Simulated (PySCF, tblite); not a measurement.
# C5H9Ge2N: geometry, infrared bands and NMR shifts

What infrared bands and NMR shifts should C5H9Ge2N (`C#C[CH2][GeH2][CH2][GeH2][C]#N`) show?

The runs use tblite 0.8.0 and PySCF 2.14.0, with density-fitted response routines of our own; the level of theory stands in each step. All values are computed, except where a source is named. Atoms are numbered from 0 throughout.

## (1) Starting geometry

17 atoms, charge 0, multiplicity 1; geometry from: force field or distance geometry start.

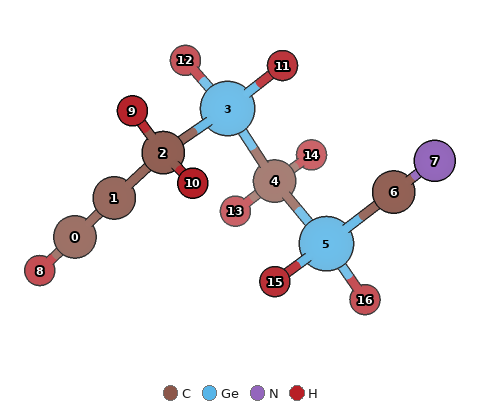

As it starts; carbon brown, germanium blue, nitrogen purple, hydrogen red, atoms numbered; sticks join atoms by distance.

## (2) Optimising the geometry with GFN2-xTB

Job settings and geometry (Å):

```
{"job": {"kind": "relax", "xc": "GFN2-xTB", "basis": "xTB"}, "charge": 0, "multiplicity": 1}
C     -2.714900    -1.228200     1.331500
C     -2.155300    -0.216400     0.982000
C     -1.443100     0.993500     0.582100
Ge    -0.562600     0.703000    -1.134000
C      0.601800    -0.862700    -1.009600
Ge     1.938500    -0.594300     0.365100
C      2.971400     0.952500    -0.026100
N      3.603100     1.897200    -0.256900
H     -3.221100    -2.110600     1.632300
H     -2.187400     1.823300     0.474900
H     -0.702600     1.268500     1.344600
H      0.273400     1.942000    -1.492500
H     -1.634600     0.453000    -2.211800
H      0.001700    -1.758900    -0.777000
H      1.104200    -1.001800    -1.991500
H      1.243700    -0.420700     1.753300
H      2.876500    -1.827400     0.423600
```

Command:

```bash
$ OMP_NUM_THREADS=1 python probes_run.py task.json out
```

The driver reads the jobs from task.json and runs them one after another.

Log:

```text
step      E/eV     max force
  0    -596.15697    1.974
  1    -596.12478    5.948
  2    -596.26347    0.411
  3    -596.27394    0.888
  4    -596.28669    0.569
  5    -596.29549    0.249
  6    -596.30445    0.258
  7    -596.30905    0.204
  8    -596.31259    0.161
  9    -596.31584    0.160
 10    -596.31879    0.162
 11    -596.32045    0.102
 12    -596.32126    0.071
 13    -596.32189    0.068
 14    -596.32257    0.082
 15    -596.32317    0.063
 16    -596.32356    0.050
 17    -596.32377    0.042
 18    -596.32395    0.035
 19    -596.32415    0.055
 20    -596.32436    0.052
 21    -596.32452    0.032
 22    -596.32465    0.035
 23    -596.32480    0.046
 24    -596.32502    0.074
 25    -596.32532    0.082
 26    -596.32569    0.058
 27    -596.32605    0.046
 28    -596.32635    0.044
 29    -596.32661    0.058
 30    -596.32682    0.051
 31    -596.32702    0.029
 32    -596.32721    0.034
 33    -596.32741    0.043
 34    -596.32764    0.055
 35    -596.32786    0.044
 36    -596.32803    0.033
 37    -596.32814    0.022
 38    -596.32822    0.021
 39    -596.32830    0.021
 40    -596.32840    0.031
 41    -596.32852    0.029
 42    -596.32865    0.032
 43    -596.32880    0.032
 44    -596.32900    0.043
 45    -596.32922    0.055
 46    -596.32941    0.041
 47    -596.32954    0.029
 48    -596.32964    0.025
 49    -596.32975    0.034
 50    -596.32990    0.042
 51    -596.33004    0.030
 52    -596.33012    0.019
 53    -596.33016    0.018
 54    -596.33021    0.023
 55    -596.33029    0.030
 56    -596.33040    0.027
 57    -596.33050    0.025
 58    -596.33057    0.019
 59    -596.33063    0.025
 60    -596.33072    0.037
 61    -596.33087    0.044
 62    -596.33107    0.042
 63    -596.33125    0.029
 64    -596.33137    0.026
 65    -596.33148    0.042
 66    -596.33167    0.059
 67    -596.33195    0.066
 68    -596.33225    0.052
 69    -596.33249    0.045
 70    -596.33265    0.046
 71    -596.33283    0.071
 72    -596.33310    0.070
 73    -596.33345    0.059
 74    -596.33378    0.036
 75    -596.33395    0.035
 76    -596.33419    0.056
 77    -596.33447    0.056
 78    -596.33475    0.049
 79    -596.33493    0.036
 80    -596.33508    0.040
 81    -596.33530    0.056
 82    -596.33572    0.076
 83    -596.33638    0.074
 84    -596.33680    0.058
 85    -596.33696    0.030
 86    -596.33712    0.052
 87    -596.33728    0.046
 88    -596.33781    0.059
 89    -596.33818    0.067
 90    -596.33863    0.098
 91    -596.33895    0.072
 92    -596.33927    0.076
 93    -596.33979    0.102
 94    -596.34052    0.097
 95    -596.34123    0.107
 96    -596.34166    0.063
 97    -596.34186    0.032
 98    -596.34199    0.045
 99    -596.34216    0.072
100    -596.34237    0.103
101    -596.34257    0.082
102    -596.34271    0.048
103    -596.34282    0.031
104    -596.34293    0.032
105    -596.34305    0.061
106    -596.34315    0.036
107    -596.34321    0.031
108    -596.34324    0.033
109    -596.34328    0.021
110    -596.34336    0.030
111    -596.34365    0.029
112    -596.34375    0.027
113    -596.34386    0.030
114    -596.34393    0.038
115    -596.34405    0.042
116    -596.34424    0.045
117    -596.34450    0.051
118    -596.34469    0.034
119    -596.34478    0.022
120    -596.34481    0.014
121    -596.34484    0.015
122    -596.34491    0.025
123    -596.34501    0.030
124    -596.34511    0.023
125    -596.34516    0.019
126    -596.34518    0.011
127    -596.34520    0.010
128    -596.34522    0.014
129    -596.34525    0.014
130    -596.34526    0.012
131    -596.34527    0.007
```

Along the way: (not every step is listed) (the energy doesn't fall at every step)

| step | energy from step 0 (eV) | largest force (eV/Å) |
| --- | --- | --- |
| 0 | 0.0000 | 1.9745 |
| 1 | 0.0322 | 5.9480 |
| 2 | -0.1065 | 0.4108 |
| 3 | -0.1170 | 0.8881 |
| 4 | -0.1297 | 0.5686 |
| 5 | -0.1385 | 0.2494 |
| 6 | -0.1475 | 0.2576 |
| 7 | -0.1521 | 0.2038 |
| 8 | -0.1556 | 0.1612 |
| 19 | -0.1672 | 0.0554 |
| 30 | -0.1698 | 0.0508 |
| 41 | -0.1716 | 0.0290 |
| 52 | -0.1731 | 0.0190 |
| 63 | -0.1743 | 0.0289 |
| 74 | -0.1768 | 0.0365 |
| 85 | -0.1800 | 0.0298 |
| 96 | -0.1847 | 0.0628 |
| 107 | -0.1862 | 0.0313 |
| 118 | -0.1877 | 0.0341 |
| 126 | -0.1882 | 0.0110 |
| 127 | -0.1882 | 0.0102 |
| 128 | -0.1883 | 0.0139 |
| 129 | -0.1883 | 0.0144 |
| 130 | -0.1883 | 0.0120 |
| 131 | -0.1883 | 0.0071 |

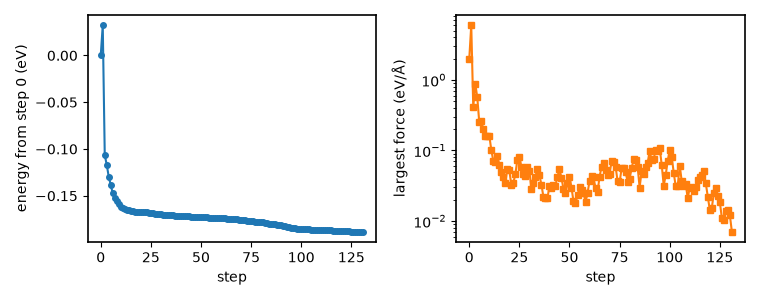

Energy and force, step by step.

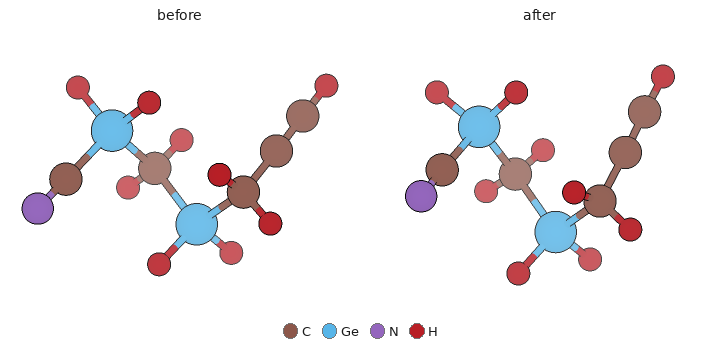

The geometry before (left) and after (right).

Close pairs (by a distance rule), those that changed most:

| bond | before (Å) | after (Å) | change (Å) |
| --- | --- | --- | --- |
| Ge5–H15 | 1.562 | 1.499 | -0.063 |
| Ge5–H16 | 1.550 | 1.507 | -0.044 |
| C2–Ge3 | 1.951 | 1.990 | +0.040 |
| Ge3–H11 | 1.537 | 1.506 | -0.031 |
| Ge3–H12 | 1.541 | 1.511 | -0.030 |
| C4–Ge5 | 1.936 | 1.964 | +0.028 |
| C2–H9 | 1.120 | 1.092 | -0.028 |
| Ge3–C4 | 1.955 | 1.980 | +0.025 |

The end geometry stands in the next job.

## (3) Vibrational analysis with GFN2-xTB

Job settings and geometry (Å):

```
{"job": {"kind": "ir", "xc": "GFN2-xTB", "basis": "xTB"}, "charge": 0, "multiplicity": 1}
C     -2.232382    -1.122861     1.554645
C     -1.877191    -0.083031     1.077081
C     -1.402821     1.128730     0.456913
Ge    -0.589794     0.729493    -1.315072
C      0.540906    -0.888810    -1.163695
Ge     1.753341    -0.819143     0.380286
C      2.622636     0.888103     0.406159
N      3.113299     1.922951     0.415803
H     -2.575546    -2.006231     2.004690
H     -2.228682     1.834793     0.348063
H     -0.643765     1.592632     1.094015
H      0.221275     1.906534    -1.787957
H     -1.650637     0.471624    -2.359304
H     -0.103579    -1.761747    -1.058669
H      1.120644    -1.019104    -2.077716
H      1.062258    -0.926325     1.705699
H      2.863042    -1.835578     0.309149
```

Log:

```text
mode    cm-1     km/mol
  1      16.2      2.57
  2      43.2      2.34
  3      51.5      1.96
  4      76.3      0.04
  5     106.4      0.80
  6     126.8      4.52
  7     170.8      0.81
  8     251.5      7.92
  9     286.1      0.38
 10     318.9      2.07
 11     340.1      4.90
 12     395.6     32.52
 13     419.5     15.64
 14     471.0     11.85
 15     508.7     12.71
 16     551.1     24.00
 17     585.3      8.19
 18     601.6    132.81
 19     633.5     52.40
 20     637.2    114.68
 21     664.2     13.10
 22     669.2     29.46
 23     697.1    302.68
 24     714.8    230.97
 25     767.8     76.45
 26     818.6    221.45
 27     833.0    139.15
 28     985.6      2.34
 29     998.8     11.95
 30    1074.6     38.93
 31    1095.7     13.28
 32    1166.6     25.37
 33    1404.6      1.61
 34    1408.9      4.66
 35    1915.9    313.85
 36    1945.4    363.44
 37    1991.8    471.57
 38    2027.6    393.72
 39    2279.3     29.59
 40    2335.8     34.45
 41    2920.7     30.21
 42    2948.5     17.88
 43    2955.1     29.85
 44    2961.8     17.67
 45    3394.0      5.98
```

The strongest bands and the atoms that carry them (share of the mass-weighted mode):

| cm⁻¹ | km/mol | atoms |
| --- | --- | --- |
| 697 | 302.7 | H16 38 %, H15 17 % |
| 715 | 231.0 | H11 25 %, C4 22 %, H15 18 %, H14 15 % |
| 819 | 221.4 | H15 48 %, H16 46 % |
| 833 | 139.2 | H12 48 %, H11 47 % |
| 1916 | 313.9 | H12 71 %, H11 27 % |
| 1945 | 363.4 | H16 84 %, H15 14 % |
| 1992 | 471.6 | H11 71 %, H12 27 % |
| 2028 | 393.7 | H15 84 %, H16 14 % |

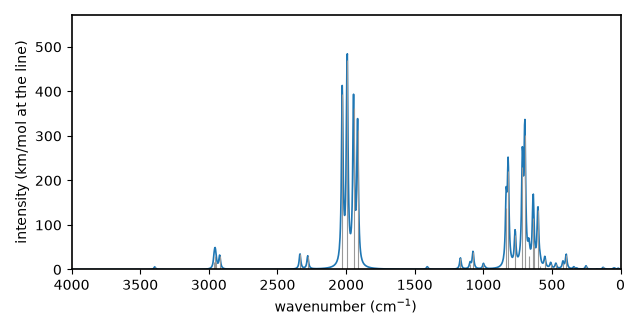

The infrared spectrum from these modes, unscaled. Lines are broadened to a width of 14 cm⁻¹ (Lorentzian).

## (4) NMR shieldings: PBE0/pcSseg-1

Same as in step 3 but for these lines:

```diff
@@ -1,2 +1,2 @@
-{"job": {"kind": "ir", "xc": "GFN2-xTB", "basis": "xTB"}, "charge": 0, "multiplicity": 1}
+{"job": {"kind": "nmr", "xc": "PBE0", "basis": "pcSseg-1"}, "charge": 0, "multiplicity": 1}
 C     -2.232382    -1.122861     1.554645
```

Level: GIAO PBE0/pcSseg-1 NMR shielding, non-relativistic, gas phase.

Log:

```text
coarse grid: 68104 points
cycle   1  E = -4403.1717478296  dE = -5.464e-01  |g| = 1.307e+00  |ddm| = 4.145e+00
cycle   2  E = -4403.0118940573  dE =  1.599e-01  |g| = 1.515e+00  |ddm| = 1.592e+00
cycle   3  E = -4403.2768162252  dE = -2.649e-01  |g| = 4.730e-01  |ddm| = 1.075e+00
cycle   4  E = -4403.3228086699  dE = -4.599e-02  |g| = 1.181e-01  |ddm| = 2.997e-01
cycle   5  E = -4403.3251523341  dE = -2.344e-03  |g| = 1.968e-02  |ddm| = 7.757e-02
cycle   6  E = -4403.3252503524  dE = -9.802e-05  |g| = 6.091e-03  |ddm| = 2.392e-02
cycle   7  E = -4403.3252590792  dE = -8.727e-06  |g| = 1.448e-03  |ddm| = 6.268e-03
final grid: 141456 points
cycle   8  E = -4403.3252405599  dE =  1.775e-07  |g| = 1.878e-03  |ddm| = 3.940e-03
cycle   9  E = -4403.3252389581  dE =  1.602e-06  |g| = 3.172e-03  |ddm| = 3.733e-03
cycle  10  E = -4403.3252413224  dE = -2.364e-06  |g| = 6.112e-04  |ddm| = 2.406e-03
cycle  11  E = -4403.3252414118  dE = -8.935e-08  |g| = 8.334e-05  |ddm| = 4.831e-04
cycle  12  E = -4403.3252414134  dE = -1.596e-09  |g| = 2.489e-05  |ddm| = 8.251e-05
cycle  13  E = -4403.3252414135  dE = -1.110e-10  |g| = 9.506e-06  |ddm| = 1.824e-05
converged SCF energy = -4403.3252414135

GIAO shielding tensors (ppm)
atom      isotropic    diamagn.    paramagn.     s11        s22        s33       span
  0 C      111.738     258.239    -146.501     36.191     44.841    254.182    217.991
  1 C      100.391     264.280    -163.889     -0.122      8.244    293.053    293.174
  2 C      185.445     253.005     -67.560    173.893    181.322    201.120     27.227
  3 Ge    1464.855    2755.999   -1291.144   1381.047   1457.646   1555.871    174.824
  4 C      196.802     255.372     -58.570    192.109    197.140    201.157      9.049
  5 Ge    1526.236    2755.854   -1229.618   1443.188   1493.136   1642.384    199.196
  6 C       63.744     264.502    -200.758    -52.133    -48.068    291.433    343.566
  7 N      -98.110     338.025    -436.135   -300.095   -296.461    302.226    602.320
  8 H       30.375      34.413      -4.038     24.565     25.345     41.214     16.649
  9 H       29.667      27.518       2.149     23.455     27.333     38.214     14.758
 10 H       29.527      31.532      -2.005     25.422     27.368     35.791     10.369
 11 H       27.222      30.813      -3.591     20.653     22.235     38.778     18.125
 12 H       27.338      29.403      -2.065     20.499     21.713     39.802     19.303
 13 H       31.078      32.292      -1.215     25.807     27.783     39.642     13.835
 14 H       31.298      30.328       0.970     24.669     28.264     40.961     16.292
 15 H       27.017      29.920      -2.903     19.940     23.412     37.700     17.760
 16 H       27.197      27.406      -0.209     20.061     21.544     39.986     19.926
```

Wall time 1.7 min (1 thread of Arm Neoverse N1, shared host); peak memory 1.1 GiB.

Shifts follow as δ = σ(reference) − σ, with reference shieldings (ppm) from runs at the same level and on the same kind of geometry: ¹H TMS 31.72, ¹³C TMS 186.9, ¹⁵N NH3 267.7, ⁷³Ge GeMe4 1331. The references are single molecules in the gas phase, so shifts against H2O, NH3, PH3, H3PO4 or CFCl3 are not on the usual liquid scales and can be off by tens of ppm. Atoms listed in one row are averaged.

| atoms | environment | σ (ppm) | δ (ppm) |
| --- | --- | --- | --- |
| C6 | nitrile carbon | 63.7 | 123.2 |
| C1 | alkyne carbon | 100.4 | 86.5 |
| C0 | terminal alkyne carbon | 111.7 | 75.2 |
| C2 | propargylic sp3 CH2 bonded to Ge | 185.4 | 1.5 |
| C4 | sp3 CH2 bonded to 2 Ge | 196.8 | -9.9 |
| H15, H16 | hydrogen on a germanium bonded to 2 C | 27.11 | 4.61 |
| H11, H12 | hydrogen on a germanium bonded to 2 C | 27.28 | 4.44 |
| H9, H10 | hydrogen on a propargylic sp3 CH2 bonded to Ge | 29.60 | 2.12 |
| H8 | hydrogen on a terminal alkyne carbon | 30.37 | 1.34 |
| H13, H14 | hydrogen on an sp3 CH2 bonded to 2 Ge | 31.19 | 0.53 |
| Ge3 | germanium bonded to 2 C, 2 H | 1465 | -134 |
| Ge5 | germanium bonded to 2 C, 2 H | 1526 | -195 |
| N7 | nitrile nitrogen | -98.1 | 365.8 |

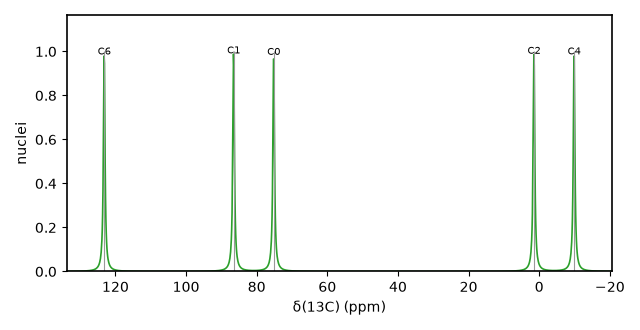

¹³C lines at the computed shifts, without couplings. Lines are broadened to a width of 0.53 ppm (Lorentzian).

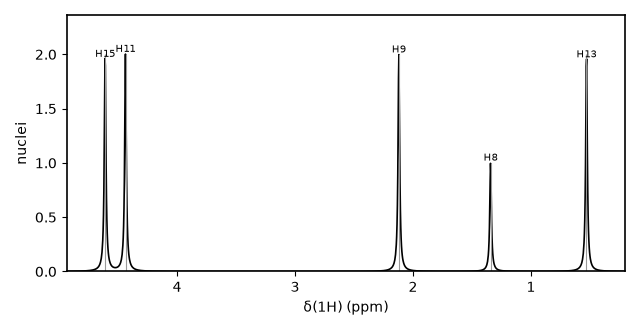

¹H lines at the computed shifts, without couplings. Lines are broadened to a width of 0.02 ppm (Lorentzian).

The run also stored atomic charges by several schemes (e):

| atoms | Mulliken | IAO | Hirshfeld | ESP fit |
| --- | --- | --- | --- | --- |
| C0 | -0.38 | -0.27 | -0.13 | -0.48 |
| C1 | 0.16 | -0.02 | -0.04 | 0.09 |
| C2 | -0.41 | -0.52 | -0.13 | -0.40 |
| Ge3 | 0.42 | 0.66 | 0.35 | 0.43 |
| C4 | -0.74 | -0.75 | -0.23 | -0.42 |
| Ge5 | 0.50 | 0.65 | 0.38 | 0.42 |
| C6 | -0.19 | -0.14 | -0.04 | 0.15 |
| N7 | -0.23 | -0.21 | -0.21 | -0.40 |

Mulliken charges:

C0 -0.38; C1 0.16; C2 -0.41; Ge3 0.42; C4 -0.74; Ge5 0.50; C6 -0.19; N7 -0.23; H8 0.04; H9 0.18; H10 0.19; H11 0.03; H12 0.01; H13 0.18; H14 0.18; H15 0.04; H16 0.03

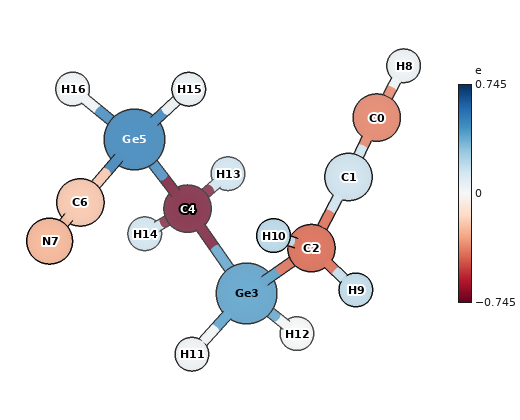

Mulliken charges, as colours on the atoms.

Mayer bond orders: C0–C1 2.55, C1–C2 1.06, C2–Ge3 0.91, Ge3–C4 0.92, C4–Ge5 0.97, Ge5–C6 0.76, C6–N7 2.96.

## (5) What came out

| quantity | value |
| --- | --- |
| strongest single infrared mode (GFN2-xTB) | 1992 cm⁻¹, 472 km/mol |
| zero-point energy (GFN2-xTB) | 68.0 kcal/mol |
| ¹³C shifts against TMS (PBE0/pcSseg-1) | 123.2, 86.5, 75.2, 1.5, -9.9 ppm |
| ¹H shifts against TMS (PBE0/pcSseg-1, means over atoms taken as alike) | 4.61, 4.44, 2.12, 1.34, 0.53 ppm |
| ⁷³Ge shifts against GeMe4 (PBE0/pcSseg-1) | -134, -195 ppm |
| ¹⁵N shifts against NH3 (PBE0/pcSseg-1) | 365.8 ppm |

**Reading.** The optimisation took 131 steps and gained 0.188 eV; among the close pairs (by a distance rule), Ge5–H15 changed most, from 1.562 to 1.499 Å. No mode is imaginary among the 45: a minimum at this level. The strongest single mode, at 1992 cm⁻¹, moves mainly H11. GFN2-xTB is a fitted tight-binding method: band positions and strengths are rough. Its intensities can rank the bands wrongly. The most deshielded carbon is C6 (nitrile carbon), at 123.2 ppm: typical of a nitrile. At PBE0/pcSseg-1: Shielding is most anisotropic at N7 (span 602 ppm, paramagnetic term -436 ppm). Spin-orbit coupling is left out, which matters for shieldings and couplings at and beside the heavy atoms.
